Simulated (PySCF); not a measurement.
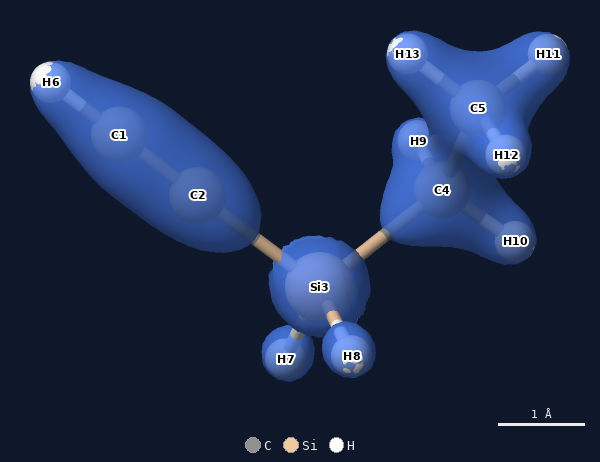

The picture shows: C$_{4}$H$_{8}$Si (SMILES C#C[SiH2]CC). Isosurface of the total electron density at 1 e/Å³ (blue), seen at a tilt.

Geometry: GFN2-xTB.

The calculation used PBE0/pcSseg-1, SCF density, gas phase, non-relativistic in PySCF 2.14.0.

```xyz
13

C     2.5131    1.4039   -0.3363
C     1.8080    0.4305   -0.3720
Si    0.7009   -1.0530   -0.4167
C    -0.8437   -0.6644    0.6293
C    -1.6067    0.5579    0.1312
H     3.1346    2.2530   -0.3046
H     1.4241   -2.1959    0.1554
H     0.3258   -1.3049   -1.8143
H    -0.5529   -0.5018    1.6690
H    -1.5126   -1.5278    0.6296
H    -2.4818    0.7519    0.7503
H    -1.9427    0.4106   -0.8934
H    -0.9704    1.4405    0.1549
```

Question: What does this surface tell about the bonding?

Answer: At this value the surface falls into five separate pieces. It bridges the sampled C–C (1.20 Å) and C–H (1.05 Å) contacts, where the density stays above the isovalue. It is pinched off along the sampled C–Si (1.85 Å) and C–Si (1.91 Å) contacts. On the grid the lowest density along these lines, outside the cores, is 2.8 e/Å³ (C–C, 1.20 Å), 0.76 e/Å³ (C–Si, 1.85 Å), 2 e/Å³ (C–H, 1.05 Å) and 0.78 e/Å³ (C–Si, 1.91 Å).

Timing: the PBE0/pcSseg-1 NMR shielding run behind this (13 atoms in its input) took 15 s of wall time on one thread of Arm Neoverse V2, with a peak memory of 0.65 GiB. The host was shared, so the time is rough.
